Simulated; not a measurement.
# ZrPbO3 (model cell, started as cubic perovskite with Zr in the octahedra), mode at Γ of 100.6i cm⁻¹, pattern of space group no. 12: energy from the parent against largest atomic shift, fitted and tested on a withheld row

System: ZrPbO3 (model cell, started as cubic perovskite with Zr in the octahedra), mode at Γ of 100.6i cm⁻¹, pattern of space group no. 12, 2 Pb, 2 Zr and 6 O in the cell. Cell as run: a = 5.796, b = 5.796, c = 5.796 Å, angles 120.9, 120.9, 88.5°, 10 atoms. From the study “ZrPbO3 in I4/mcm, a phase reached by a soft mode: a soft mode frozen in”.

Method: DFT LDA, scalar-relativistic, plane waves, PAW; PAW set soft_1. Settings shared by all rows: cutoff 420 eV, 8×8×8 k-mesh. Each path keeps the symmetry of its pattern, so a lower phase may lie along a pattern not tried. Spin-orbit coupling is left out, which can matter for the heavy elements here. The starting cell was built on a prototype and not taken from a measurement, so the phase need not exist.

Results; the value marked ? is withheld:

```tsv
largest atomic shift (Å)	energy from the parent (meV/atom)
0	0.00
0.04	?
0.08	-0.69
0.14	-1.90
0.22	-3.52
0.32	-3.14
0.45	8.28
```

**Question.** Choose a law, fit it, and give the withheld energy from the parent (largest atomic shift = 0.04 Å).

**Law.** Measured from the parent, where it is zero, the energy is expanded in even powers of the amplitude, as for a mode whose two signs are alike. In symbols, E = c2 u² + c4 u⁴ + c6 u⁶, with energy from the parent in meV/atom.

**Fit.** Least squares on 5 rows gives c2 = -112.915, c4 = 848.324 and c6 = -438.528.

```tsv
largest atomic shift (Å)	computed	fit	computed − fit
0.08	-0.69	-0.688	-0.002
0.14	-1.90	-1.891	-0.009
0.22	-3.52	-3.528	0.008
0.32	-3.14	-3.138	-0.002
0.45	8.28	8.280	0.000
```

The quadratic term is negative, so the parent is unstable along this mode; the fit's minimum lies at u = 0.265 Å, 3.9 meV/atom down.

**Prediction.** At largest atomic shift = 0.04 Å the law predicts -0.178 meV/atom. The computed value is -0.18 meV/atom, within one unit of its last digit of the prediction. The row lies between zero, where the law vanishes, and the first fitted row, so this is an interpolation. The miss is of the size of the rounding of the printed values.

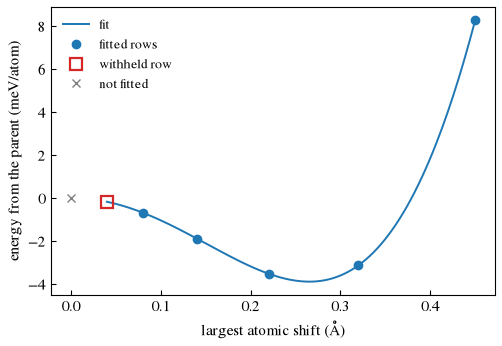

The rows, the fitted law and the withheld row.

Wall times in the study that this comes from, which may hold more runs than are used here (LDA, ZrPbO3, cutoff 420 eV), all on 4 threads of Arm Neoverse V1, shared host:

| run | atoms | k-mesh | q-mesh | runs | wall time |
| --- | --- | --- | --- | --- | --- |
| SCF | 5 | 4×4×4 | – | 1 | 0.86 s |
| cell relaxation | 5 | 8×8×8 | – | 2 | 3.1 to 9.2 s each |
| DFPT phonons | 5 | 8×8×8 | – | 1 | 78 s |
| cell relaxation | 5 | 12×12×12 | – | 1 | 7.1 s |
| DFPT phonons | 5 | 12×12×12 | – | 1 | 3.5 min |
| DFPT phonons | 5 | 12×12×12 | 4×4×4 | 1 | 40 min |
| SCF | 10 | 8×8×8 | – | 37 | 3.5 to 24 s each |
| cell relaxation | 10 | 8×8×8 | – | 6 | 17 s to 2.8 min each |
| DFPT phonons | 10 | 8×8×8 | – | 1 | 15 min |
| cell relaxation | 10 | 6×6×6 | – | 2 | 8.7 to 20 s each |
| SCF | 20 | 6×6×6 | – | 8 | 17 to 19 s each |
| cell relaxation | 20 | 6×6×6 | – | 1 | 3.1 min |
| cell relaxation | 20 | 8×8×8 | – | 1 | 89 s |
| DFPT phonons | 10 | 6×6×6 | – | 1 | 9.1 min |

[Logs are printed without paths, hosts, clocks, repeated set-up lines and the standing remarks that a program may print on its own settings, such as how far it seeks lower states.]

[Hosts, paths, dates, database ids (printed as entryN), source tags and the programs' standing remarks are cut or masked in the printed files.]
